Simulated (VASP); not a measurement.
# NiSb (Breithauptite) with LDA + U: from relaxation to properties

Wanted: the relaxed cell of NiSb (Breithauptite) and its properties. The steps: magnetic order: ferromagnetic, magnetic order: antiferromagnetic within the cell, magnetic order: antiferromagnetic, q = (0, 0, 1/2), magnetic order: antiferromagnetic, q = (1/2, 1/2, 1/2), magnetic order: antiferromagnetic, q = (1/2, 1/2, 0), the orders side by side, relaxing cell and atoms (LDA + U), second relaxation, single point with fields (LDA + U), band structure (LDA + U), density of states (LDA + U), field gradients at the nuclei (LDA + U), volume scan with LDA + U and fit for LDA + U. The start is a cell from a database of measured crystal structures.

Calculated with VASP 6.6.1; LDA, DFT+U (Ni d 4 eV), spin-polarised from a ferromagnetic start; plane waves and PAW (Ni, Sb), in the first sound run; inputs show where later runs differ.

## (1) Set-up

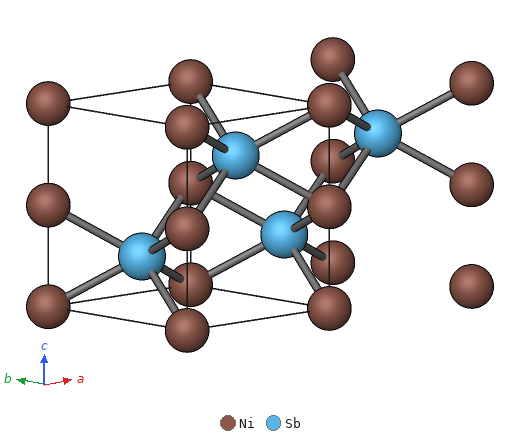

Start, viewed from a free direction; nickel brown, antimony blue. 2×1×1 cells are drawn. Bonds to atoms that aren't drawn are left out. Some periodic images of atoms are drawn too.

## (2) Magnetic order: ferromagnetic

The properties of a magnet depend on its order, so a few collinear patterns are compared first on the cell as listed, beginning with all moments parallel. LDA, the lowest rung, knows the local density alone. A Hubbard U penalises fractional filling of the localised shell, which semilocal functionals favour.

Contents of INCAR:

```
SYSTEM = NiSb
PREC = Accurate
ENCUT = 400
EDIFF = 1E-06
NELM = 100
ISMEAR = 0
SIGMA = 0.05
LREAL = .FALSE.
ALGO = Normal
GGA = CA
NBANDS = 25
ISPIN = 2
MAGMOM = 1 1 0 0
LDAU = .TRUE.
LDAUTYPE = 2
LDAUL = 2 -1
LDAUU = 4 0
LDAUJ = 0 0
LDAUPRINT = 1
LASPH = .TRUE.
LMAXMIX = 4
LORBIT = 11
LWAVE = .FALSE.
LCHARG = .FALSE.
KPAR = 8
ISIF = 2
```

Contents of POSCAR:

```
NiSb
1.0
    3.9400000000      0.0000000000      0.0000000000
   -1.9700000000      3.4121400909      0.0000000000
    0.0000000000      0.0000000000      5.1400000000
Ni Sb
2 2
Direct
    0.0000000000      0.0000000000      0.0000000000
    0.0000000000      0.0000000000      0.5000000000
    0.3333333333      0.6666666667      0.2500000000
    0.6666666667      0.3333333333      0.7500000000
```

Contents of KPOINTS:

```
Automatic mesh
0
Gamma
7 7 5
0 0 0
```

PAW data sets: Ni and Sb (LDA family, release 64).

Run with:

```bash
$ mpirun -np 8 vasp_std
```

The log of the run:

```text
[banner, memory and clock lines left out]
running    8 mpi-ranks, on    1 nodes
 distrk:  each k-point on    1 cores,    8 groups
 distr:  one band on    1 cores,    1 groups

 POSCAR found type information on POSCAR NiSb
 POSCAR found :  2 types and       4 ions
|                                                                             |
|           W    W    AA    RRRRR   N    N  II  N    N   GGGG   !!!           |
|           W    W   A  A   R    R  NN   N  II  NN   N  G    G  !!!           |
|           W    W  A    A  R    R  N N  N  II  N N  N  G       !!!           |
|           W WW W  AAAAAA  RRRRR   N  N N  II  N  N N  G  GGG   !            |
|           WW  WW  A    A  R   R   N   NN  II  N   NN  G    G                |
|           W    W  A    A  R    R  N    N  II  N    N   GGGG   !!!           |
|                                                                             |
|     For optimal performance we recommend to set                             |
|       NCORE = 2 up to number-of-cores-per-socket                            |
|     NCORE specifies how many cores store one orbital (NPAR=cpu/NCORE).      |
|     This setting can greatly improve the performance of VASP for DFT.       |
|     The default, NCORE=1 might be grossly inefficient on modern             |
|     multi-core architectures or massively parallel machines. Do your        |
|     Unfortunately you need to use the default for GW and RPA                |
|     calculations (for HF NCORE is supported but not extensively tested      |
|     yet).                                                                   |
|                                                                             |

 LDA part: xc-table for (Slater(with rela. corr.)+CA(PZ))
 , standard interpolation
 POSCAR, INCAR and KPOINTS ok, starting setup
 FFT: planning ... GRIDC
 FFT: planning ... GRID_SOFT
 FFT: planning ... GRID
 WAVECAR not read
 entering main loop
       N       E                     dE             d eps       ncg     rms          rms(c)
DAV:   1     0.158110481811E+03    0.15811E+03   -0.10247E+04  2400   0.102E+03
DAV:   2    -0.104395938944E+02   -0.16855E+03   -0.16019E+03  2546   0.241E+02
DAV:   3    -0.194953433529E+02   -0.90557E+01   -0.89069E+01  2975   0.713E+01
DAV:   4    -0.196645080231E+02   -0.16916E+00   -0.16903E+00  2659   0.946E+00
DAV:   5    -0.196697656986E+02   -0.52577E-02   -0.52575E-02  2998   0.168E+00    0.108E+01
DAV:   6    -0.203296920772E+02   -0.65993E+00   -0.63087E+00  2695   0.431E+01    0.873E+00
DAV:   7    -0.193994867641E+02    0.93021E+00   -0.31111E+00  2862   0.342E+01    0.395E+00
DAV:   8    -0.193619995708E+02    0.37487E-01   -0.43966E-01  3297   0.645E+00    0.184E+00
DAV:   9    -0.193668981148E+02   -0.48985E-02   -0.54884E-02  2910   0.342E+00    0.691E-01
DAV:  10    -0.193683851406E+02   -0.14870E-02   -0.86581E-03  3538   0.117E+00    0.270E-01
DAV:  11    -0.193692265283E+02   -0.84139E-03   -0.24240E-03  3328   0.539E-01    0.122E-01
DAV:  12    -0.193693766784E+02   -0.15015E-03   -0.38954E-04  3421   0.263E-01    0.472E-02
DAV:  13    -0.193694125374E+02   -0.35859E-04   -0.84286E-05  3054   0.808E-02    0.293E-02
DAV:  14    -0.193694212245E+02   -0.86870E-05   -0.11133E-05  3144   0.377E-02    0.121E-02
DAV:  15    -0.193694222923E+02   -0.10679E-05   -0.37117E-06  2042   0.246E-02    0.308E-03
DAV:  16    -0.193694224684E+02   -0.17604E-06   -0.65218E-07  1283   0.764E-03
   1 F= -.19369422E+02 E0= -.19368549E+02  d E =-.174612E-02  mag=    -0.0000
```

Wall time 7.4 s (8 MPI ranks of AMD EPYC 9R45, shared host); peak memory 1.4 GiB.

The logs omit lines about the potential files and the build; timing stands in the text.

Parts of OUTCAR (step 2):

```text
ion  position               nearest neighbor table
   1  0.000  0.000  0.000-   2 2.57   2 2.57   4 2.61   3 2.61   3 2.61   4 2.61   4 2.61   3 2.61

  LATTYP: Found a hexagonal cell.
 ALAT       =     3.9400000000
 C/A-ratio  =     1.3045685279

 Subroutine GETGRP returns: Found 24 space group operations
 (whereof 12 operations were pure point group operations)

The static configuration has the point symmetry D_3d.
 The point group associated with its full space group is D_6h.

 Found     24 irreducible k-points:

   k-points           NKPTS =     24   k-points in BZ     NKDIM =     24   number of bands    NBANDS=     25

   dimension x,y,z NGX =    28 NGY =   28 NGZ =   36
   dimension x,y,z NGXF=    56 NGYF=   56 NGZF=   72

   ENCUT  =  400.0 eV  29.40 Ry    5.42 a.u.   6.43  6.43  8.38*2*pi/ulx,y,z

   NELECT =      30.0000    total number of electrons

 k-points in reciprocal lattice and weights: Automatic mesh
   0.00000000  0.00000000  0.00000000       0.004
   0.14285714  0.00000000  0.00000000       0.024
   0.28571429  0.00000000  0.00000000       0.024
   0.42857143 -0.00000000  0.00000000       0.024
   0.14285714  0.14285714  0.00000000       0.024
   0.28571429  0.14285714  0.00000000       0.049
   0.42857143  0.14285714  0.00000000       0.024
   0.28571429  0.28571429  0.00000000       0.024
   0.00000000  0.00000000  0.20000000       0.008
[...]
0.42857143  0.14285714  0.40000000       0.049
   0.28571429  0.28571429  0.40000000       0.049

atom =   1  type =  1  l = 2

 onsite density matrix

spin component  1

  0.8693  0.0000  0.0000  0.0495 -0.0000
  0.0000  0.8648 -0.0000 -0.0000  0.0495
  0.0000 -0.0000  0.8884  0.0000 -0.0000
  0.0495 -0.0000  0.0000  0.8648 -0.0000
 -0.0000  0.0495 -0.0000 -0.0000  0.8693

spin component  2

  0.8693  0.0000  0.0000  0.0495 -0.0000
  0.0000  0.8648 -0.0000 -0.0000  0.0495
  0.0000 -0.0000  0.8883  0.0000 -0.0000
  0.0495 -0.0000  0.0000  0.8648 -0.0000
 -0.0000  0.0495 -0.0000 -0.0000  0.8693

 occupancies and eigenvectors

  o =  0.8175  v =  0.0000  0.0000  0.0000  0.0000  0.0000  0.0000 -0.7230  0.0000 -0.0000  0.6909      0.0000  0.0000  0.0000  0.0000  0.0000  0.0000  0.0000  0.0000  0.0000  0.0000
  o =  0.8175  v =  0.0000  0.0000  0.0000  0.0000  0.0000  0.6909  0.0000 -0.0000 -0.7230 -0.0000      0.0000  0.0000  0.0000  0.0000  0.0000  0.0000  0.0000  0.0000  0.0000  0.0000
  o =  0.8175  v =  0.0000 -0.7230  0.0000  0.0000  0.6909  0.0000  0.0000  0.0000  0.0000  0.0000      0.0000  0.0000  0.0000  0.0000  0.0000  0.0000  0.0000  0.0000  0.0000  0.0000
  o =  0.8175  v = -0.6909  0.0000  0.0000  0.7230 -0.0000  0.0000  0.0000  0.0000  0.0000  0.0000      0.0000  0.0000  0.0000  0.0000  0.0000  0.0000  0.0000  0.0000  0.0000  0.0000
  o =  0.8883  v =  0.0000  0.0000  0.0000  0.0000  0.0000  0.0000 -0.0000 -1.0000  0.0000 -0.0000      0.0000  0.0000  0.0000  0.0000  0.0000  0.0000  0.0000  0.0000  0.0000  0.0000
  o =  0.8884  v =  0.0000 -0.0000 -1.0000  0.0000 -0.0000  0.0000  0.0000  0.0000  0.0000  0.0000      0.0000  0.0000  0.0000  0.0000  0.0000  0.0000  0.0000  0.0000  0.0000  0.0000
  o =  0.9166  v =  0.0000 -0.6909  0.0000 -0.0000 -0.7230  0.0000  0.0000  0.0000  0.0000  0.0000      0.0000  0.0000  0.0000  0.0000  0.0000  0.0000  0.0000  0.0000  0.0000  0.0000
  o =  0.9166  v = -0.7230  0.0000 -0.0000 -0.6909  0.0000  0.0000  0.0000  0.0000  0.0000  0.0000      0.0000  0.0000  0.0000  0.0000  0.0000  0.0000  0.0000  0.0000  0.0000  0.0000
  o =  0.9166  v =  0.0000  0.0000  0.0000  0.0000  0.0000 -0.0000 -0.6909  0.0000 -0.0000 -0.7230      0.0000  0.0000  0.0000  0.0000  0.0000  0.0000  0.0000  0.0000  0.0000  0.0000
  o =  0.9166  v =  0.0000  0.0000  0.0000  0.0000  0.0000  0.7230 -0.0000  0.0000  0.6909 -0.0000      0.0000  0.0000  0.0000  0.0000  0.0000  0.0000  0.0000  0.0000  0.0000  0.0000

atom =   2  type =  1  l = 2

 onsite density matrix

spin component  1

  0.8693 -0.0000  0.0000 -0.0495 -0.0000
 -0.0000  0.8648  0.0000 -0.0000 -0.0495
  0.0000  0.0000  0.8884 -0.0000 -0.0000
 -0.0495 -0.0000 -0.0000  0.8648  0.0000
 -0.0000 -0.0495 -0.0000  0.0000  0.8693

spin component  2

  0.8693 -0.0000  0.0000 -0.0495 -0.0000
 -0.0000  0.8648  0.0000 -0.0000 -0.0495
  0.0000  0.0000  0.8883 -0.0000 -0.0000
 -0.0495 -0.0000 -0.0000  0.8648  0.0000
 -0.0000 -0.0495 -0.0000  0.0000  0.8693

 occupancies and eigenvectors

  o =  0.8175  v =  0.0000  0.0000  0.0000  0.0000  0.0000 -0.0000 -0.7230 -0.0000 -0.0000 -0.6909      0.0000  0.0000  0.0000  0.0000  0.0000  0.0000  0.0000  0.0000  0.0000  0.0000
  o =  0.8175  v =  0.0000  0.0000  0.0000  0.0000  0.0000 -0.6909  0.0000  0.0000 -0.7230  0.0000      0.0000  0.0000  0.0000  0.0000  0.0000  0.0000  0.0000  0.0000  0.0000  0.0000
  o =  0.8175  v =  0.0000  0.7230  0.0000 -0.0000  0.6909  0.0000  0.0000  0.0000  0.0000  0.0000      0.0000  0.0000  0.0000  0.0000  0.0000  0.0000  0.0000  0.0000  0.0000  0.0000
  o =  0.8175  v =  0.6909  0.0000 -0.0000  0.7230  0.0000  0.0000  0.0000  0.0000  0.0000  0.0000      0.0000  0.0000  0.0000  0.0000  0.0000  0.0000  0.0000  0.0000  0.0000  0.0000
  o =  0.8883  v =  0.0000  0.0000  0.0000  0.0000  0.0000 -0.0000 -0.0000  1.0000  0.0000  0.0000      0.0000  0.0000  0.0000  0.0000  0.0000  0.0000  0.0000  0.0000  0.0000  0.0000
  o =  0.8884  v =  0.0000 -0.0000  1.0000  0.0000  0.0000  0.0000  0.0000  0.0000  0.0000  0.0000      0.0000  0.0000  0.0000  0.0000  0.0000  0.0000  0.0000  0.0000  0.0000  0.0000
  o =  0.9166  v =  0.0000  0.6909  0.0000  0.0000 -0.7230  0.0000  0.0000  0.0000  0.0000  0.0000      0.0000  0.0000  0.0000  0.0000  0.0000  0.0000  0.0000  0.0000  0.0000  0.0000
  o =  0.9166  v = -0.7230  0.0000 -0.0000  0.6909  0.0000  0.0000  0.0000  0.0000  0.0000  0.0000      0.0000  0.0000  0.0000  0.0000  0.0000  0.0000  0.0000  0.0000  0.0000  0.0000
  o =  0.9166  v =  0.0000  0.0000  0.0000  0.0000  0.0000 -0.0000  0.6909  0.0000  0.0000 -0.7230      0.0000  0.0000  0.0000  0.0000  0.0000  0.0000  0.0000  0.0000  0.0000  0.0000
  o =  0.9166  v =  0.0000  0.0000  0.0000  0.0000  0.0000  0.7230  0.0000  0.0000 -0.6909 -0.0000      0.0000  0.0000  0.0000  0.0000  0.0000  0.0000  0.0000  0.0000  0.0000  0.0000

 average (electrostatic) potential at core
       1 -80.5937       2 -80.5937       3 -84.2348       4 -84.2348

 E-fermi :   9.4729

 spin component 1
 k-point     1 :       0.0000    0.0000    0.0000
  band No.  band energies     occupation
    ...
      9       7.0144      1.00000
     10       7.0144      1.00000
     11       7.8005      1.00000
     12       7.8005      1.00000
     13       9.1361      1.00000
     14      10.3393      0.00000
     15      10.3393      0.00000
     16      11.9374      0.00000
     17      11.9374      0.00000
     18      12.8437      0.00000
    ...

 k-point     2 :       0.1429    0.0000    0.0000
  band No.  band energies     occupation
    ...
     10       7.0582      1.00000
     11       7.7716      1.00000
     12       7.8005      1.00000
     13       8.7338      1.00000
     14       9.0573      1.00000
     15       9.4769      0.45479
     16      11.1489      0.00000
     17      12.6459      0.00000
     18      13.0938      0.00000
     19      14.2849      0.00000
    ...

 k-point     3 :       0.2857    0.0000    0.0000
  band No.  band energies     occupation
    ...
     11       7.3772      1.00000
     12       7.7226      1.00000
     13       7.8001      1.00000
     14       8.2818      1.00000
     15       8.7338      1.00000
     16      10.0770      0.00000
     17      11.7185      0.00000
     18      13.2477      0.00000
     19      13.5590      0.00000
     20      15.6643      0.00000
    ...

 k-point     4 :       0.4286   -0.0000    0.0000
  band No.  band energies     occupation
    ...
     12       7.2962      1.00000
     13       7.6811      1.00000
     14       7.8002      1.00000
     15       7.9108      1.00000
     16       9.1482      1.00000
     17      10.6938      0.00000
     18      13.0451      0.00000
     19      13.4276      0.00000
     20      15.1861      0.00000
     21      15.2321      0.00000
    ...

 k-point     5 :       0.1429    0.1429    0.0000
  band No.  band energies     occupation
    ...
     11       7.5444      1.00000
     12       7.7368      1.00000
     13       7.7980      1.00000
     14       8.3650      1.00000
     15       8.8896      1.00000
     16      11.5225      0.00000
     17      11.7782      0.00000
     18      12.1988      0.00000
     19      14.6651      0.00000
     20      14.8532      0.00000
    ...

 k-point     6 :       0.2857    0.1429    0.0000
  band No.  band energies     occupation
    ...
     11       7.2848      1.00000
     12       7.6295      1.00000
     13       7.7055      1.00000
     14       7.7913      1.00000
     15       8.4536      1.00000
     16      10.1766      0.00000
     17      10.8522      0.00000
     18      11.8896      0.00000
     19      13.6566      0.00000
     20      14.1506      0.00000
    ...

  Total       -4.4938845     -4.4938845     -4.1633859      0.0000000     -0.0000000      0.0000000
  in kB     -104.1948588   -104.1948588    -96.5319440      0.0000000     -0.0000000      0.0000000
  external PRESSURE =    -101.6405538 kB  Pullay stress =       0.0000000 kB

  energy-cutoff  :      400.00
  volume of cell :       69.10
      direct lattice vectors                 reciprocal lattice vectors
     3.940000000  0.000000000  0.000000000     0.253807107  0.146535601  0.000000000
    -1.970000000  3.412140091  0.000000000     0.000000000  0.293071203  0.000000000
     0.000000000  0.000000000  5.140000000     0.000000000  0.000000000  0.194552529

 POSITION                                       TOTAL-FORCE (eV/Angst)
 -----------------------------------------------------------------------------------
      0.00000      0.00000      0.00000        -0.000000     -0.000000      0.000000
      0.00000      0.00000      2.57000        -0.000000     -0.000000      0.000000
     -0.00000      2.27476      1.28500         0.000000     -0.000000      0.000000
      1.97000      1.13738      3.85500        -0.000000      0.000000     -0.000000
 -----------------------------------------------------------------------------------
    total drift:                               -0.000000      0.000000      0.000000

  FREE ENERGIE OF THE ION-ELECTRON SYSTEM (eV)
  ---------------------------------------------------
  free  energy   TOTEN  =       -19.3694224684 eV

  energy  without entropy=      -19.3676763525  energy(sigma->0) =      -19.36854941

 total charge
# of ion       s       p       d       tot
------------------------------------------
    1        0.427   0.445   8.680   9.552
    2        0.427   0.445   8.680   9.552
    3        1.149   1.206   0.072   2.426
    4        1.149   1.206   0.072   2.426
--------------------------------------------------
tot          3.152   3.302  17.503  23.958

 magnetization (x)
# of ion       s       p       d       tot
------------------------------------------
    1        0.000   0.000   0.000   0.000
    2        0.000   0.000   0.000   0.000
    3        0.000  -0.000   0.000  -0.000
    4        0.000  -0.000   0.000  -0.000
--------------------------------------------------
tot          0.000  -0.000   0.000   0.000

[... 6 further parts left out ...]
```

The k-mesh is coarse for a metal. A U on the itinerant d states of such a compound is hard to justify; it moves the bands at the Fermi level. At this level the cell is under a tension of 10.2 GPa, so at these settings it is away from equilibrium.

Numbers from this step:

| Property | Result |
| --- | --- |
| electronic steps | 16 |
| electrons | 30 |
| bands | 25 |
| irreducible k points | 24 |
| symmetry operations | 24 |
| free energy (TOTEN) | -19.37 eV |
| energy at zero smearing | -19.37 eV |
| Fermi energy | 9.473 eV |
| pressure | -10.16 GPa |
| metallic | yes |

The spin moment in the PAW sphere vanishes on all atoms.

The moments fall under 0.1 μB, and the mesh shows no gap.

[end of part 1 of 13]

[Lines on the potential files, build, host, timing and source positions are cut from VASP's logs without a mark.]

[Logs are printed without paths, hosts, clocks, repeated set-up lines and the standing remarks that a program may print on its own settings, such as how far it seeks lower states.]

[Hosts, paths, dates, database ids (printed as entryN), source tags and the programs' standing remarks are cut or masked in the printed files.]

[A measured line is paired with the nearest computed mode of its activity, which favours agreement.]

[In band tables of VASP the shares of atoms and orbitals are scaled to a sum of 1 inside the atoms' spheres.]
